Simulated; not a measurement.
# Sn2Ru: what a guessed cell relaxes into, part 2 of 3

Where does this trial cell of Sn2Ru go when cell and atoms are let free?

DFT PBE, scalar-relativistic, plane waves, PAW.

**3. Coarse relaxation**

Input file input.yaml:

```yaml
crystal:
  lattice:
    - [-2.94586372, 2.94586372, 4.3187077]
    - [2.94586372, -2.94586372, 4.3187077]
    - [2.94586372, 2.94586372, -4.3187077]
  atoms:
    - { symbol: Sn, position: [0.2515481, 0.2515481, 0.0] }
    - { symbol: Sn, position: [0.7484519, 0.7484519, 0.0] }
    - { symbol: Sn, position: [0.75, 0.25, 0.5] }
    - { symbol: Sn, position: [0.25, 0.75, 0.5] }
    - { symbol: Ru, position: [0.5, 0.5, 0.0] }
    - { symbol: Ru, position: [0.0, 0.0, 0.0] }
basis:
  ecutwfc: 420
kpoints:
  mp_grid: { grid: [4, 4, 4] }
hamiltonian:
  xc: pbe
scf:
  occupations: { method: gaussian, width: 0.1 }
  lower_state_search: "off"
output:
  forces: true
  stress: true
  eigenvalues: true
relax:
  adjacent_minimum: "off"
  f_tol: 0.04
  max_steps: 70
  cell: { stress_tol: 0.4 }
```

The run is started by

```console
> dft run input.yaml --threads 1 --pin off --max-ram 2560MiB --backend cpu --events-out ev --progress --plain --runs-dir out
```

Standard output:

```text
Warning: RAYON_NUM_THREADS=1 ignored (pool sized by the plan → 1); use --threads N
Engine: dft, x86_64-unknown-linux-gnu
Pseudopotentials: kind: paw
Pseudopotential: Sn, paw, valence charge 14, recommended cutoff 420 eV (normal), Sn.paw
Pseudopotential: Ru, paw, valence charge 16, recommended cutoff 420 eV (normal), Ru.paw
Functional definition: PBE
  parameter kappa = 0.804
  parameter beta = 0.06672455060314922
  exchange = pbe_x(kappa = kappa, mu = beta*pi^2/3)
  correlation = pbe_c(beta = beta)
Crystal: 6 atoms, lattice volume = 149.913 Å³
Basis set: ecut = 420 eV, 2911 PW (Γ), exchange–correlation on 90×90×90 points (8 copies of the dense FFT grid, shifted against one another)
Bands: 53, of which v1, the nominal top of the filled ones, is band 44 counted from 1 (43 counted from 0)
Symmetry: 16 space group operations
Space group: I4/mmm (ITA 139), of the structure as read, at distance tolerance 5.3e-5 Å
k-points: 13 of 64
Non-local potential: Sn, projectors of the file, l = 0: 2, l = 1: 2, l = 2: 2, l = 3: 2
Non-local potential: Ru, projectors of the file, l = 0: 3, l = 1: 2, l = 2: 2, l = 3: 1
PAW form: soft (Blöchl's): semilocal exchange-correlation on the pseudo side does not see the compensation charge
PAW one-centre angular grid: Sn, 590 points (default); XC on 64 Gauss nodes
PAW one-centre angular grid: Ru, 590 points (default); XC on 64 Gauss nodes
Initial density: superposition of atomic densities (neutral atoms: chi_scale 0, normalization atom), corrected by the library's trained network
Initial wavefunctions: pseudopotential atomic-orbital guess
Functional: x = pbe(κ = 0.804, μ = 0.2195149727645171), c = pbe(β = 0.06672455060314922)
SCF iter   1: F=—  HF=-35841.165006 eV  |F-HF|=—  |Δ(HF+E_count)|=         —  Δρ=1.23e-2  dr2=1.17e-1  ethr=1.77e-3  ⟨swp⟩=7.1  Hψ=2767  notcnv=0
preconditioner: auto → Kerker (q_TF=auto, 2.497 Å⁻¹)  [metal: Δε(μ)=0.025 eV  Ē_g=15.919 eV  σ=0.100 eV  W_gap=0.14  n_scr=50 (ndim 8)  ℏωp=25.7 eV  f_vac=0.000  D(μ)=9.08/eV (n_scr^D=96)]
SCF iter   2: F=—  HF=-35841.150553 eV  |F-HF|=—  |Δ(HF+E_count)|=   1.45e-2  Δρ=4.70e-3  dr2=3.73e-2  ethr=1.33e-4  ⟨swp⟩=1.2  Hψ=795  notcnv=0
SCF iter   3: F=—  HF=-35841.146382 eV  |F-HF|=—  |Δ(HF+E_count)|=   4.17e-3  Δρ=1.59e-3  dr2=8.70e-3  ethr=4.24e-5  ⟨swp⟩=1.6  Hψ=679  notcnv=0
SCF iter   4: F=—  HF=-35841.144999 eV  |F-HF|=—  |Δ(HF+E_count)|=   1.38e-3  Δρ=3.94e-4  dr2=4.72e-4  ethr=9.89e-6  ⟨swp⟩=2.0  Hψ=808  notcnv=0
SCF iter   5: F=—  HF=-35841.144939 eV  |F-HF|=—  |Δ(HF+E_count)|=   6.05e-5  Δρ=1.34e-4  dr2=4.49e-5  ethr=5.36e-7  ⟨swp⟩=2.0  Hψ=1219  notcnv=0
SCF iter   6: F=—  HF=-35841.145066 eV  |F-HF|=—  |Δ(HF+E_count)|=   1.27e-4  Δρ=6.11e-5  dr2=7.21e-6  ethr=5.10e-8  ⟨swp⟩=2.1  Hψ=805  notcnv=0
SCF iter   7: F=—  HF=-35841.145066 eV  |F-HF|=—  |Δ(HF+E_count)|=   3.64e-7  Δρ=2.07e-5  dr2=6.78e-7  ethr=8.20e-9  ⟨swp⟩=2.0  Hψ=826  notcnv=0
SCF iter   8: F=-35841.145066 eV  HF=-35841.145066 eV  |F-HF|=3.50e-8  |Δ(HF+E_count)|=   1.71e-8  Δρ=6.62e-6  dr2=7.70e-8  ethr=1.14e-10  ⟨swp⟩=10.9  Hψ=3468  notcnv=0
SCF 1 converged in 8 iterations: F = -35841.145066 eV  dr2 = 7.70e-8
relax step   1: F+E_penalty+E_count = -35841.14506610 eV  Δ(F+E_penalty+E_count) = +0.000e0 eV  max|allowed force component| = 1.083e0 eV/Å  Δτ_max = 0.0000 Å  P = +27.532 GPa  Ω = 149.913 Å³  (8 SCF iters, dr2 threshold 1.00e-7 eV, accepted)
Crystal: 6 atoms, lattice volume = 157.572 Å³
Basis set: ecut = 420 eV, 3095 PW (Γ), exchange–correlation on 90×90×90 points (8 copies of the dense FFT grid, shifted against one another)
Initial density: handed on by an earlier stage of this run
Initial wavefunctions: those handed on with the density
iter 1 solved again at ethr=1.44e-3 eV; its pass at ethr=3.10e-3 eV (dr2=1.27e0 eV) is discarded
SCF iter   1: F=—  HF=-35844.072106 eV  |F-HF|=—  |Δ(HF+E_count)|=         —  Δρ=1.95e-2  dr2=1.27e0  ethr=1.44e-3  ⟨swp⟩=1.1  Hψ=3583  notcnv=0
preconditioner: auto → Kerker (q_TF=auto, 2.476 Å⁻¹)  [metal: Δε(μ)=0.048 eV  Ē_g=15.763 eV  σ=0.100 eV  W_gap=0.26  n_scr=34 (ndim 8)  ℏωp=25.1 eV  f_vac=0.000  D(μ)=8.59/eV (n_scr^D=64)]
SCF iter   2: F=—  HF=-35843.997803 eV  |F-HF|=—  |Δ(HF+E_count)|=   7.43e-2  Δρ=8.74e-3  dr2=3.10e-1  ethr=1.44e-3  ⟨swp⟩=1.2  Hψ=691  notcnv=0
SCF iter   3: F=—  HF=-35843.970863 eV  |F-HF|=—  |Δ(HF+E_count)|=   2.69e-2  Δρ=2.03e-3  dr2=1.90e-2  ethr=3.52e-4  ⟨swp⟩=1.2  Hψ=691  notcnv=0
SCF iter   4: F=—  HF=-35843.969539 eV  |F-HF|=—  |Δ(HF+E_count)|=   1.32e-3  Δρ=5.01e-4  dr2=5.14e-4  ethr=2.16e-5  ⟨swp⟩=1.5  Hψ=777  notcnv=0  defer=1
SCF iter   5: F=—  HF=-35843.969654 eV  |F-HF|=—  |Δ(HF+E_count)|=   1.16e-4  Δρ=2.31e-4  dr2=9.14e-5  ethr=5.84e-7  ⟨swp⟩=2.1  Hψ=1253  notcnv=0  defer=1
SCF iter   6: F=—  HF=-35843.969648 eV  |F-HF|=—  |Δ(HF+E_count)|=   6.54e-6  Δρ=5.96e-5  dr2=8.05e-6  ethr=1.04e-7  ⟨swp⟩=1.7  Hψ=688  notcnv=0  defer=1
SCF iter   7: F=-35843.969648 eV  HF=-35843.969648 eV  |F-HF|=1.61e-7  |Δ(HF+E_count)|=   3.50e-7  Δρ=1.43e-5  dr2=5.71e-7  ethr=6.82e-10  ⟨swp⟩=8.6  Hψ=3315  notcnv=0
SCF 2 converged in 7 iterations: F = -35843.969648 eV  dr2 = 5.71e-7
relax step   2: F+E_penalty+E_count = -35843.96964786 eV  Δ(F+E_penalty+E_count) = -2.825e0 eV  max|allowed force component| = 1.363e-2 eV/Å  Δτ_max = 0.0131 Å  P = +15.538 GPa  Ω = 157.572 Å³  energy of the carried Pulay correction = -4.583e-3 eV  (7 SCF iters, dr2 threshold 6.00e-7 eV, accepted)
Crystal: 6 atoms, lattice volume = 164.331 Å³
Basis set: ecut = 420 eV, 3263 PW (Γ), exchange–correlation on 90×90×90 points (8 copies of the dense FFT grid, shifted against one another)
iter 1 solved again at ethr=4.03e-4 eV; its pass at ethr=3.10e-3 eV (dr2=3.54e-1 eV) is discarded
SCF iter   1: F=—  HF=-35845.515921 eV  |F-HF|=—  |Δ(HF+E_count)|=         —  Δρ=9.60e-3  dr2=3.52e-1  ethr=4.03e-4  ⟨swp⟩=1.0  Hψ=3418  notcnv=0
preconditioner: auto → Kerker (q_TF=auto, 2.459 Å⁻¹)  [metal: Δε(μ)=0.052 eV  Ē_g=15.540 eV  σ=0.100 eV  W_gap=0.28  n_scr=34 (ndim 8)  ℏωp=24.6 eV  f_vac=0.004  D(μ)=10.20/eV (n_scr^D=104)]
SCF iter   2: F=—  HF=-35845.492157 eV  |F-HF|=—  |Δ(HF+E_count)|=   2.38e-2  Δρ=4.73e-3  dr2=1.03e-1  ethr=4.00e-4  ⟨swp⟩=1.0  Hψ=689  notcnv=0
SCF iter   3: F=—  HF=-35845.480351 eV  |F-HF|=—  |Δ(HF+E_count)|=   1.18e-2  Δρ=8.70e-4  dr2=3.12e-3  ethr=1.17e-4  ⟨swp⟩=1.3  Hψ=696  notcnv=0
SCF iter   4: F=—  HF=-35845.480083 eV  |F-HF|=—  |Δ(HF+E_count)|=   2.68e-4  Δρ=2.18e-4  dr2=1.06e-4  ethr=3.54e-6  ⟨swp⟩=2.0  Hψ=870  notcnv=0
SCF iter   5: F=—  HF=-35845.480209 eV  |F-HF|=—  |Δ(HF+E_count)|=   1.26e-4  Δρ=6.99e-5  dr2=9.51e-6  ethr=1.21e-7  ⟨swp⟩=2.0  Hψ=1230  notcnv=0
SCF iter   6: F=—  HF=-35845.480211 eV  |F-HF|=—  |Δ(HF+E_count)|=   1.51e-6  Δρ=3.36e-5  dr2=2.02e-6  ethr=1.08e-8  ⟨swp⟩=2.0  Hψ=870  notcnv=0
SCF iter   7: F=-35845.480211 eV  HF=-35845.480211 eV  |F-HF|=5.21e-8  |Δ(HF+E_count)|=   1.27e-8  Δρ=9.60e-6  dr2=1.87e-7  ethr=6.82e-10  ⟨swp⟩=6.5  Hψ=2879  notcnv=0
SCF 3 converged in 7 iterations: F = -35845.480211 eV  dr2 = 1.87e-7
relax step   3: F+E_penalty+E_count = -35845.48021052 eV  Δ(F+E_penalty+E_count) = -1.511e0 eV  max|allowed force component| = 5.718e-2 eV/Å  Δτ_max = 0.0012 Å  P = +7.497 GPa  Ω = 164.331 Å³  energy of the carried Pulay correction = -8.442e-3 eV  (7 SCF iters, dr2 threshold 6.00e-7 eV, accepted)
[... 12 lines left out ...]
relax step   4: F+E_penalty+E_count = -35846.08795215 eV  Δ(F+E_penalty+E_count) = -6.077e-1 eV  max|allowed force component| = 2.225e-2 eV/Å  Δτ_max = 0.0006 Å  P = +1.654 GPa  Ω = 172.092 Å³  energy of the carried Pulay correction = -1.268e-2 eV  (7 SCF iters, dr2 threshold 6.00e-7 eV, accepted)
[... 11 lines left out ...]
relax step   5: F+E_penalty+E_count = -35846.13807588 eV  Δ(F+E_penalty+E_count) = -5.012e-2 eV  max|allowed force component| = 6.649e-4 eV/Å  Δτ_max = 0.0008 Å  P = -0.299 GPa  Ω = 175.093 Å³  energy of the carried Pulay correction = -1.426e-2 eV  (6 SCF iters, dr2 threshold 6.00e-7 eV, accepted)
[... 13 lines left out ...]
relax step   6: F+E_penalty+E_count = -35846.13940988 eV  Δ(F+E_penalty+E_count) = -1.334e-3 eV  max|allowed force component| = 6.673e-5 eV/Å  Δτ_max = 0.0000 Å  P = +0.037 GPa  Ω = 174.117 Å³  energy of the carried Pulay correction = -1.375e-2 eV  (6 SCF iters, dr2 threshold 6.00e-7 eV, accepted)
[... 10 lines left out ...]
relax step   7: F+E_penalty+E_count = -35846.18002328 eV  Δ(F+E_penalty+E_count) = -4.061e-2 eV  max|allowed force component| = 7.698e-5 eV/Å  Δτ_max = 0.0000 Å  P = +0.332 GPa  Ω = 174.117 Å³  stress off target by 8.22e-1 GPa  SCF on the basis re-selected at this cell (its energy is not comparable with the rows above)  (6 SCF iters)
[... 13 lines left out ...]
relax step   8: F+E_penalty+E_count = -35846.18133502 eV  Δ(F+E_penalty+E_count) = -1.312e-3 eV  max|allowed force component| = 6.422e-4 eV/Å  Δτ_max = 0.0000 Å  P = +0.031 GPa  Ω = 174.832 Å³  energy of the carried Pulay correction = -2.163e-4 eV  (6 SCF iters, dr2 threshold 6.00e-7 eV, accepted)
iter 1 solved again at ethr=2.78e-7 eV; its pass at ethr=3.10e-3 eV (dr2=2.45e-4 eV) is discarded
SCF iter   1: F=—  HF=-35846.181465 eV  |F-HF|=—  |Δ(HF+E_count)|=         —  Δρ=1.00e-5  dr2=4.72e-8  ethr=2.78e-7  ⟨swp⟩=3.4  Hψ=4260  notcnv=0
eigensolver tolerance schedule: the retry pair's looser diagonalisation over-reported the residual by 5186.13 of it (diagonalisation noise at 0.87 of the residual, at the tolerance the schedule requests for it); recorded, not acted on — ethr = c·dr2/N_el stays at c = 1.0e-1
preconditioner: auto → Kerker (q_TF=auto, 2.433 Å⁻¹)  [metal: Δε(μ)=0.044 eV  Ē_g=15.289 eV  σ=0.100 eV  W_gap=0.25  n_scr=34 (ndim 8)  ℏωp=23.8 eV  f_vac=0.010  D(μ)=12.02/eV (n_scr^D=128)]
SCF iter   2: F=—  HF=-35846.181569 eV  |F-HF|=—  |Δ(HF+E_count)|=   1.03e-4  Δρ=4.52e-6  dr2=8.53e-9  ethr=5.36e-11  ⟨swp⟩=3.7  Hψ=1753  notcnv=0
iter 3 did not close the SCF: its close was put off for the readings that it lacked (scf_convergence_deferred on its scf_iter line)
SCF iter   3: F=-35846.181569 eV  HF=-35846.181569 eV  |F-HF|=1.46e-9  |Δ(HF+E_count)|=   1.49e-8  Δρ=1.71e-6  dr2=2.51e-9  ethr=9.69e-12  ⟨swp⟩=2.3  Hψ=1077  notcnv=0
iter 4 did not close the SCF: its close was put off for the readings that it lacked (scf_convergence_deferred on its scf_iter line)
SCF iter   4: F=-35846.181569 eV  HF=-35846.181569 eV  |F-HF|=7.28e-11  |Δ(HF+E_count)|=   2.04e-9  Δρ=2.73e-7  dr2=3.18e-10  ethr=2.85e-12  ⟨swp⟩=2.0  Hψ=870  notcnv=0
iter 5 did not close the SCF: its close was put off for the readings that it lacked (scf_convergence_deferred on its scf_iter line)
SCF iter   5: F=-35846.181569 eV  HF=-35846.181569 eV  |F-HF|=7.28e-12  |Δ(HF+E_count)|=  7.28e-12  Δρ=1.09e-7  dr2=4.64e-11  ethr=1.00e-12  ⟨swp⟩=1.0  Hψ=689  notcnv=0
SCF iter   6: F=-35846.181569 eV  HF=-35846.181569 eV  |F-HF|=1.46e-11  |Δ(HF+E_count)|=  7.28e-12  Δρ=5.07e-8  dr2=5.57e-12  ethr=1.00e-12  ⟨swp⟩=3.5  Hψ=2126  notcnv=0
SCF 9 converged in 6 iterations: F = -35846.181569 eV  dr2 = 5.57e-12
relax step   9: F+E_penalty+E_count = -35846.18156857 eV  Δ(F+E_penalty+E_count) = -2.335e-4 eV  max|allowed force component| = 6.804e-4 eV/Å  Δτ_max = 0.0000 Å  P = +0.029 GPa  Ω = 174.832 Å³  stress off target by 8.50e-2 GPa  SCF on the basis re-selected at this cell (its energy is not comparable with the rows above)  (6 SCF iters)
basis re-selected at this cell: Δ(F+E_penalty+E_count) = -2.335e-4 eV, ΔP = -0.002 GPa vs the last step (what re-selecting the basis moved, of the pressure what is left beyond the Pulay correction that the steps carried, after the strain that the cell walked since its last selection, with what the two solves' SCF thresholds leave and, on support functions, any second-order correction that the steps lacked; it is no measure of the basis error at this ecutwfc). This SCF's stress stands 8.50e-2 GPa from its target on what of the cell is left free (relax.cell.stress_tol is 4.00e-1 GPa) and its largest allowed force component is 6.80e-4 eV/Å (relax.f_tol is 4.00e-2 eV/Å): within both
SCF converged after 6 iterations
Free energy (F): -35846.181569 eV
Harris-Foulkes:  -35846.181569 eV  (|F-HF|=1.46e-11)
Internal energy: -35846.121473 eV  (E = F + TS)
E sigma→0 (E₀):  -35846.151521 eV
Entropy (-TS):   -0.060095 eV (-10.016 meV/atom)
Fermi energy:    8.977023 eV
--- Per-component energies (eV) ---
  E_band       = -936.476710
  E_kinetic    = 1775.147330
  E_local      = -8577.223714  (includes V_loc(G=0)·N_el)
  E_nonlocal   = 568.532968
  E_hartree    = 4009.504484
  E_xc         = -1903.723526
  E_vxc        = -851.893809  (∫ρ·V_xc dr)
  E_paw        = -23470.782380  (= ΣΔE_a)
  E_vpaw       = -1870.048071  (= ΣTr[D̂ρ^β])
  E_aug_tail   = -0.000377  (compensation charges beyond the density's cutoff)
  E_ewald      = -8247.576259
  E_smearing   = -0.060095  (= −TS)
  E_closure    = 0.000000  (closes the sum)
  Σ components = -35846.181569   (vs F -35846.181569, Δ=0.00e0)
--- Forces (eV/Å), atoms counted from 1 ---
  atom   1  Sn     0.00000000    -0.00000000     0.00068037
  atom   2  Sn     0.00000000     0.00000000    -0.00068037
  atom   3  Sn     0.00000000    -0.00000000     0.00000000
  atom   4  Sn    -0.00000000     0.00000000     0.00000000
  atom   5  Ru     0.00000000     0.00000000     0.00000000
  atom   6  Ru    -0.00000000     0.00000000     0.00000000
  max |Σ_I F_I| component: 3.25e-19 eV/Å
--- Stress (GPa, compression-positive) ---
        0.000789      -0.000000      -0.000000
       -0.000000       0.000789      -0.000000
        0.000000      -0.000000       0.085020
  P = ⅓ Tr σ = 0.0289 GPa (0.289 kbar)
--- Band table (eV; the first three rows and the last of 13) ---
  k-point 0: bands = ["-62.5140", "-62.5136", "-32.7753", "-32.7672", "-32.4675", "-32.4675", "-32.4647", "-32.4647", "-12.7851", "-12.6613", "-12.6246", "-12.6156", "-12.5859", "-12.5317", "-12.5317", "-12.5205", "-12.5205", "-12.5178", "-12.1473", "-12.1259", "-12.1155", "-12.1081", "-12.0344", "-12.0344", "-12.0262", "-12.0262", "-12.0067", "-11.9734", "-1.2395", "2.7658", "2.9429", "4.6941", "4.6941", "5.6416", "5.8954", "7.1215", "7.6334", "7.7361", "7.7361", "8.2073", "8.3180", "8.3180", "8.6208", "8.9521", "9.0318", "9.0318", "9.1501", "10.3450", "10.9263", "11.2488", "11.2488", "11.5036", "13.3598"]
  k-point 1: bands = ["-62.5140", "-62.5137", "-32.7755", "-32.7671", "-32.4676", "-32.4661", "-32.4661", "-32.4646", "-12.7032", "-12.6241", "-12.5840", "-12.5787", "-12.5599", "-12.5255", "-12.5232", "-12.5202", "-12.5173", "-12.5143", "-12.1652", "-12.1560", "-12.1371", "-12.1285", "-12.0742", "-12.0440", "-12.0426", "-12.0406", "-12.0364", "-12.0331", "-0.7000", "1.8152", "1.8720", "3.5501", "5.7687", "6.3916", "6.6984", "7.3409", "7.6831", "7.7535", "8.2704", "8.3373", "8.5026", "8.5671", "8.6569", "9.0294", "9.1990", "9.4006", "9.4789", "9.5874", "9.8841", "11.7849", "12.2756", "13.5938", "13.6965"]
  k-point 2: bands = ["-62.5140", "-62.5137", "-32.7756", "-32.7670", "-32.4677", "-32.4675", "-32.4647", "-32.4645", "-12.5815", "-12.5815", "-12.5439", "-12.5433", "-12.5238", "-12.5232", "-12.5145", "-12.5140", "-12.5083", "-12.5080", "-12.2147", "-12.2146", "-12.1696", "-12.1655", "-12.1459", "-12.0831", "-12.0537", "-12.0470", "-12.0469", "-12.0403", "0.6492", "1.2634", "1.2964", "1.3208", "5.6337", "7.4995", "7.6066", "7.8215", "7.9502", "8.0950", "8.1570", "8.3568", "8.5270", "8.7118", "9.0359", "9.0406", "9.5013", "10.3856", "10.7143", "10.9801", "11.0137", "11.5514", "11.7108", "11.9048", "12.0690"]
  k-point 12: bands = ["-62.5139", "-62.5138", "-32.7758", "-32.7668", "-32.4673", "-32.4673", "-32.4649", "-32.4649", "-12.7850", "-12.6656", "-12.6254", "-12.6155", "-12.5806", "-12.5319", "-12.5319", "-12.5204", "-12.5204", "-12.5178", "-12.1474", "-12.1265", "-12.1080", "-12.0708", "-12.0533", "-12.0324", "-12.0324", "-12.0281", "-12.0281", "-11.9734", "-0.8590", "1.8580", "2.7641", "4.7055", "4.9403", "4.9403", "6.7978", "6.7978", "7.0278", "7.1503", "7.9770", "7.9770", "8.2677", "8.6183", "8.9513", "9.1519", "9.3835", "9.7771", "9.7771", "9.8192", "10.6324", "13.1844", "13.2215", "13.8902", "13.8902"]
--- Relaxed structure (7 steps of the walk, 7 accepted, 2 SCFs on fresh bases) ---
  F+E_penalty+E_count = -35846.18156857 eV   max|allowed force component| = 6.804e-4 eV/Å   (the final SCF, on the basis selected at the relaxed cell)
  cell:  # Å, volume = 174.8318 Å³
    - [-2.9376185121027008, 2.9376185121027008, 5.064886449308622]
    - [2.9376185121027008, -2.9376185121027008, 5.064886449308622]
    - [2.9376185121027008, 2.9376185121027008, -5.064886449308622]
  atoms:
    - { symbol: Sn, position: [0.24999635026553446, 0.24999635026553446, 1.3314122726303935e-36] }
    - { symbol: Sn, position: [0.7500036497344653, 0.7500036497344653, 3.782821583242299e-36] }
    - { symbol: Sn, position: [0.7499999999999999, 0.24999999999999997, 0.49999999999999994] }
    - { symbol: Sn, position: [0.24999999999999997, 0.7499999999999999, 0.49999999999999994] }
    - { symbol: Ru, position: [0.49999999999999994, 0.49999999999999994, 2.0982299487906753e-36] }
    - { symbol: Ru, position: [-2.941966692678579e-20, -2.941966692678579e-20, -3.5713377942206614e-37] }
```

Wall time 22 s (1 thread of AMD EPYC 9R45 (Zen 5), shared host); peak memory 0.53 GiB.

Step by step:

```
step  E - E(step 1) (eV/cell)  largest force component (eV/Å)  pressure (GPa)  volume (Å³)
   1                   0.0000                          1.0832           27.53       149.91
   2                  -2.8246                          0.0136           15.54       157.57
   3                  -4.3351                          0.0572            7.50       164.33
   4                  -4.9429                          0.0223            1.65       172.09
   5                  -4.9930                          0.0007           -0.30       175.09
   6                  -4.9943                          0.0001            0.04       174.12
   7                  -5.0350                          0.0001            0.33       174.12
   8                  -5.0363                          0.0006            0.03       174.83
   9                  -5.0365                          0.0007            0.03       174.83
```

Step 1 is the start. Steps 7, 9 each repeat the geometry before them on a plane-wave basis chosen anew, so the energy can jump there without any move.

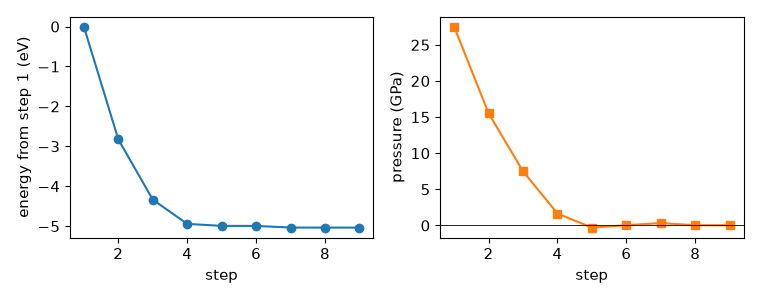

Energy and pressure along the relaxation.

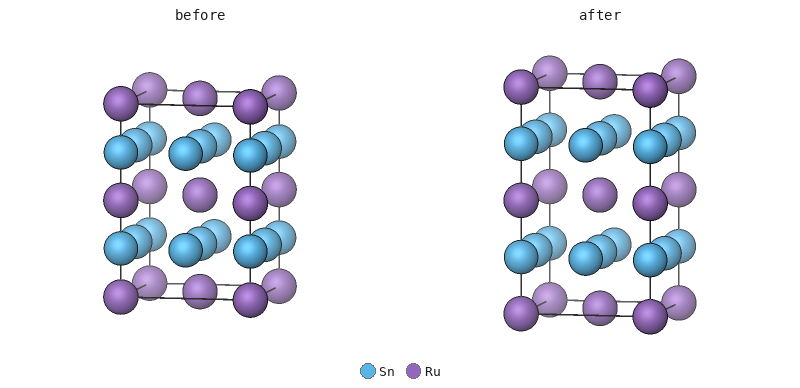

The structure before (left) and after (right) the relaxation, drawn at the same scale.

Lengths and angles in the start's conventional setting:

|  | before | after | change |
| --- | --- | --- | --- |
| a (Å) | 5.892 | 5.875 | -0.3 % |
| b (Å) | 5.892 | 5.875 | -0.3 % |
| c (Å) | 8.637 | 10.130 | +17.3 % |
| volume (Å³/atom) | 24.99 | 29.14 | +16.6 % |
| shortest distance (Å) | 2.146 | 2.532 | +18.0 % |
| space group (0.01 Å) | I4/mmm | P4/mmm | changed |

(Part 2 of 3 ends here.)
